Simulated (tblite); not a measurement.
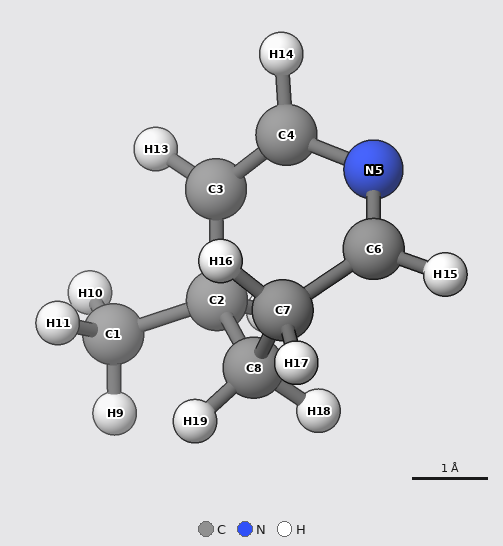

Fig. 1: The starting structure (ball-and-stick view, seen at a tilt; atoms are numbered from 1 in the order of the input). Bond lengths as drawn: C–C 1.34 to 1.55 Å, C–H 1.08 to 1.10 Å and C–N 1.26 to 1.38 Å.

# Saddle-point search of C₇H₁₁N

- system: C₇H₁₁N, SMILES C[C@H]1C=CN=CCC1
- method: GFN2-xTB saddle search (eigenvector following) and harmonic vibrations, gas phase (tblite 0.8.0)

## Output
```
step      E/eV     max force
  0    -638.91842   0.0543
  1    -638.91925   0.0479
  2    -638.91938   0.0109
  3    -638.91939   0.0017
lowest wavenumbers (cm-1): -83.3 201.9 255.6 294.0 320.6 351.0
```

## Trajectory as extended XYZ (Å, eV, eV/Å), 4 frames, from step=0 to step=3
```
19
Properties=species:S:1:pos:R:3:forces:R:3 step=0 energy=-638.91842
C    -2.1152   -0.8240    0.1853   -0.0140   0.0070  -0.0090
C    -0.8672   -0.1557   -0.3985   -0.0020  -0.0070   0.0080
C    -0.6740    1.2042    0.2247   -0.0050   0.0010  -0.0240
C     0.3962    2.0002    0.1351   -0.0060  -0.0150   0.0060
N     1.5891    1.7182   -0.4936   -0.0120   0.0170   0.0100
C     2.1175    0.5761   -0.3919    0.0010  -0.0220   0.0020
C     1.5528   -0.5426    0.4241    0.0050  -0.0110   0.0030
C     0.3384   -1.1245   -0.3092    0.0050  -0.0040  -0.0140
H    -2.2938   -1.7791   -0.3045   -0.0060   0.0020  -0.0040
H    -2.9912   -0.1978    0.0338   -0.0190   0.0170   0.0050
H    -2.0012   -1.0021    1.2529    0.0480   0.0250  -0.0040
H    -1.0704    0.0252   -1.4645    0.0310   0.0110   0.0090
H    -1.5660    1.6215    0.6726   -0.0050  -0.0190   0.0000
H     0.3593    3.0121    0.5211   -0.0180  -0.0160   0.0000
H     3.0266    0.4003   -0.9566   -0.0100   0.0140   0.0200
H     1.2185   -0.1590    1.3928    0.0260   0.0230   0.0000
H     2.2944   -1.3255    0.5845    0.0210  -0.0010  -0.0110
H     0.6521   -1.4095   -1.3155   -0.0130  -0.0270  -0.0030
H     0.0341   -2.0380    0.2074   -0.0270   0.0040   0.0060
19
Properties=species:S:1:pos:R:3:forces:R:3 step=1 energy=-638.91925
C    -2.1020   -0.8200    0.2188    0.0080   0.0040   0.0190
C    -0.8744   -0.1597   -0.4177   -0.0210  -0.0060   0.0040
C    -0.6831    1.2088    0.1835    0.0060   0.0120  -0.0040
C     0.3920    2.0005    0.1254    0.0020  -0.0100  -0.0060
N     1.6075    1.7206   -0.4594   -0.0290   0.0010   0.0150
C     2.1308    0.5762   -0.3559    0.0060  -0.0110  -0.0020
C     1.5413   -0.5570    0.4230    0.0000   0.0050  -0.0150
C     0.3377   -1.1211   -0.3445    0.0020  -0.0060   0.0040
H    -2.3082   -1.7778   -0.2555    0.0070   0.0120   0.0110
H    -2.9827   -0.1902    0.1061    0.0230  -0.0090   0.0010
H    -1.9320   -0.9877    1.2822   -0.0080   0.0050  -0.0470
H    -1.1048    0.0053   -1.4808    0.0030  -0.0040   0.0150
H    -1.5876    1.6352    0.5986    0.0190  -0.0070  -0.0070
H     0.3364    3.0148    0.5026    0.0040  -0.0070  -0.0030
H     3.0632    0.4136   -0.8861   -0.0240   0.0010   0.0160
H     1.1946   -0.1879    1.3934    0.0030  -0.0010  -0.0080
H     2.2786   -1.3451    0.5805    0.0000   0.0010  -0.0020
H     0.6650   -1.3778   -1.3548   -0.0050   0.0030   0.0160
H     0.0275   -2.0507    0.1406    0.0050   0.0160  -0.0070
19
Properties=species:S:1:pos:R:3:forces:R:3 step=2 energy=-638.91938
C    -2.0980   -0.8201    0.2269    0.0060   0.0010  -0.0010
C    -0.8764   -0.1597   -0.4195   -0.0030  -0.0030  -0.0020
C    -0.6843    1.2108    0.1761   -0.0010   0.0010  -0.0010
C     0.3920    2.0007    0.1229    0.0010  -0.0030  -0.0020
N     1.6103    1.7196   -0.4535   -0.0050   0.0000   0.0030
C     2.1325    0.5749   -0.3481   -0.0020  -0.0030   0.0010
C     1.5378   -0.5597    0.4237   -0.0030  -0.0010  -0.0040
C     0.3378   -1.1186   -0.3526    0.0010  -0.0040  -0.0010
H    -2.3038   -1.7806   -0.2412    0.0010   0.0010   0.0000
H    -2.9800   -0.1932    0.1151   -0.0020   0.0020   0.0010
H    -1.9230   -0.9823    1.2888    0.0020   0.0010  -0.0030
H    -1.1149    0.0013   -1.4811    0.0010  -0.0020   0.0060
H    -1.5898    1.6401    0.5847    0.0040  -0.0020  -0.0020
H     0.3350    3.0158    0.4975    0.0010   0.0000  -0.0010
H     3.0676    0.4126   -0.8723   -0.0030   0.0000   0.0030
H     1.1869   -0.1940    1.3936    0.0000   0.0000  -0.0030
H     2.2734   -1.3494    0.5816    0.0000   0.0000   0.0000
H     0.6687   -1.3643   -1.3643   -0.0030   0.0030   0.0100
H     0.0282   -2.0535    0.1218    0.0030   0.0090  -0.0050
19
Properties=species:S:1:pos:R:3:forces:R:3 step=3 energy=-638.91939
C    -2.0991   -0.8198    0.2235    0.0000   0.0000   0.0000
C    -0.8755   -0.1597   -0.4188    0.0000   0.0000   0.0000
C    -0.6840    1.2100    0.1787    0.0010   0.0010   0.0000
C     0.3917    2.0006    0.1243   -0.0010   0.0000   0.0000
N     1.6086    1.7201   -0.4550    0.0000   0.0000   0.0010
C     2.1312    0.5755   -0.3511    0.0000   0.0000   0.0000
C     1.5393   -0.5589    0.4228    0.0000   0.0000   0.0000
C     0.3375   -1.1197   -0.3490    0.0000   0.0010   0.0010
H    -2.3047   -1.7793   -0.2465    0.0000   0.0000   0.0000
H    -2.9802   -0.1917    0.1110    0.0000   0.0000   0.0000
H    -1.9262   -0.9837    1.2855    0.0010   0.0000   0.0000
H    -1.1105    0.0024   -1.4808    0.0000   0.0000   0.0000
H    -1.5890    1.6381    0.5894    0.0000   0.0000   0.0000
H     0.3353    3.0153    0.4999    0.0000   0.0000   0.0000
H     3.0651    0.4134   -0.8773    0.0000   0.0000   0.0000
H     1.1907   -0.1924    1.3932    0.0000   0.0000   0.0000
H     2.2757   -1.3480    0.5796    0.0000   0.0000   0.0000
H     0.6664   -1.3705   -1.3596    0.0010   0.0000  -0.0010
H     0.0277   -2.0516    0.1303   -0.0010  -0.0010   0.0010
```

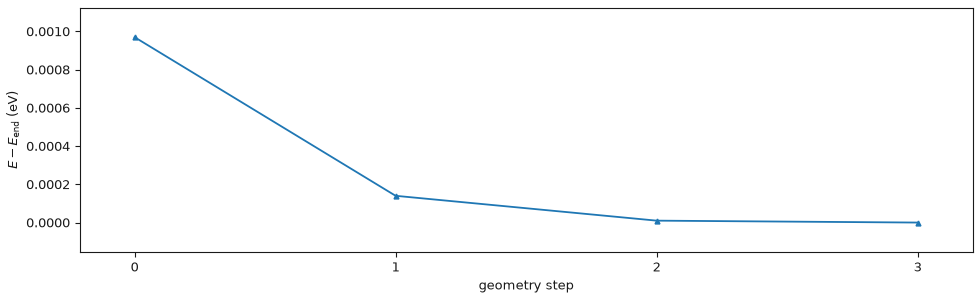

Fig. 2: Progress of the saddle-point search, step by step (steps are counted from 0).

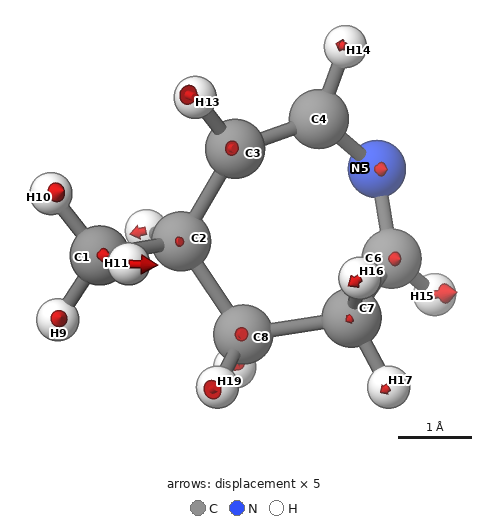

Fig. 3: The starting structure with the displacements as red arrows, magnified 5 times (ball-and-stick view, seen at a tilt). The two geometries are laid on each other by the best rigid fit. The atom that moves furthest after the best rigid fit is H15 (0.089 Å). By element the largest moves are H 0.089 Å, C 0.047 Å, N 0.043 Å. The energy falls by 0.001 eV in 3 geometry steps. The largest force component goes from 0.048 to 0.001 eV/Å. (Atoms are counted from 1 in the order of the input.)

This output came from the following input.

## Input
```
{"job": {"xc": "GFN2-xTB", "basis": "xTB", "kind": "saddle"}, "charge": 0, "multiplicity": 1}
C     -2.115227    -0.823975     0.185319
C     -0.867247    -0.155749    -0.398539
C     -0.673988     1.204196     0.224711
C      0.396172     2.000220     0.135116
N      1.589085     1.718161    -0.493617
C      2.117453     0.576102    -0.391921
C      1.552841    -0.542607     0.424052
C      0.338411    -1.124505    -0.309165
H     -2.293772    -1.779107    -0.304537
H     -2.991187    -0.197795     0.033789
H     -2.001208    -1.002069     1.252936
H     -1.070356     0.025172    -1.464522
H     -1.565999     1.621547     0.672648
H      0.359313     3.012117     0.521115
H      3.026571     0.400297    -0.956611
H      1.218517    -0.159040     1.392791
H      2.294448    -1.325528     0.584540
H      0.652050    -1.409462    -1.315507
H      0.034123    -2.037974     0.207402
```

The first line tells a small driver script what to run in tblite; the rest is the geometry in Å.

Launched with:
```bash
OMP_NUM_THREADS=1 python <driver script> task.json out
```

## Key numbers

| quantity | value |
| --- | --- |
| outcome | converged |
| total energy | −638.9194 eV |
| point group | C1 |
| hardware | 1 CPU thread, shared host |
| wall time | 1.6 s |
| peak memory | 0.2 GiB |

Hardware: one thread of Arm Neoverse V2. The machine was shared with other jobs.
